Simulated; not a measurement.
# How the Fe(110) surface relaxes

A slab of four planes of Fe, cut to show its Fe(110) face. The atoms were relaxed with RPBE. Deeper planes are drawn paler.

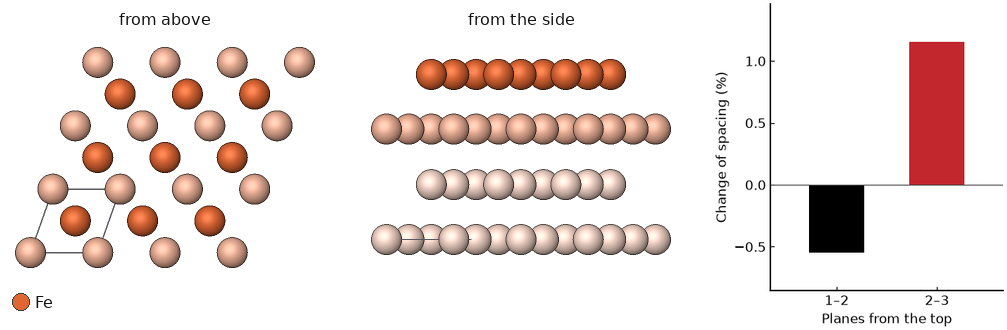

Before relaxing, all planes stood 2.029 Å apart, as in the crystal. The two lowest planes were held in place. The outermost spacing shrinks to 2.018 Å, by 0.5 %, and the one below it grows by 1.2 %. A surface atom has six nearest neighbours, an atom inside the crystal eight. On many metal surfaces this lack draws the outermost plane inward. The slab is thin and keeps the crystal's measured lattice constant in the plane, not the one that RPBE would give, so the percentages describe this slab better than a thick crystal.

Run time: 64 s on 4 threads of Arm Neoverse V2, shared host (relaxation of atoms, RPBE, spin-polarised, Fe, 4 atoms, k-mesh 13×13×1, cutoff 420 eV).
